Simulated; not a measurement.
AlAs (slab)

```cif
data_structure
_symmetry_space_group_name_H-M 'P 1'
_symmetry_Int_Tables_number 1
_cell_length_a 4.0382
_cell_length_b 4.0382
_cell_length_c 18.4173
_cell_angle_alpha 90.000
_cell_angle_beta 90.000
_cell_angle_gamma 120.000
_cell_volume 260.09
loop_
_atom_site_label
_atom_site_type_symbol
_atom_site_fract_x
_atom_site_fract_y
_atom_site_fract_z
_atom_site_occupancy
Al1 Al 0.33333 0.66667 0.28416 1
As1 As 0.66667 0.33333 0.24434 1
Al2 Al 0.50000 0.33333 0.39617 1
As2 As 0.83333 0.00000 0.43868 1
```

A point of a scan over the structure, not its minimum; not relaxed (largest force 0.5 eV/Å); PAW files of the earlier set (soft_1).

All numbers below come from DFT PBE+D3(BJ), scalar-relativistic, plane waves, PAW.

### Predict the valence pseudo-density and electron localisation function between the atoms.

Al–As (2.44 Å): the density is about 0.46 e/Å³ at the midpoint; the ELF peaks at about 0.90 between the atoms (localised, covalent bonding).

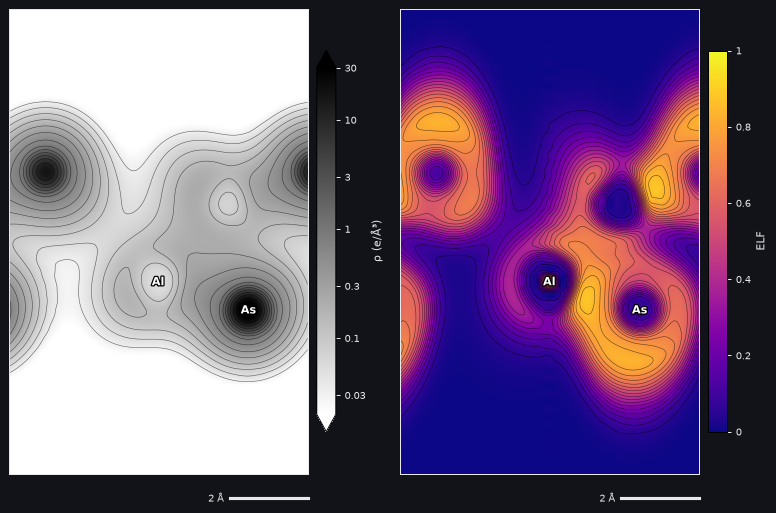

Computed valence pseudo-density and electron localisation function on the (110) plane of the calculation cell, a cut from vacuum to vacuum, in this order. Atoms just off the plane (Al, 0.3 Å away and As, 0.3 Å away) can leave unmarked features too.

Core electrons are frozen (PAW), and the valence fields are smoothed inside the atomic spheres.

A run of the PBE+D3(BJ) relaxation behind this (4 atoms in its input) took 6.3 min on one thread of Arm Neoverse V1, with a peak memory of 0.53 GiB. The command was `dft run input.yaml --threads 1 --pin off --max-ram 3072MiB --backend cpu --events-out ev --progress --plain --runs-dir out`. The host was shared, so the time is rough. The program was a development build.
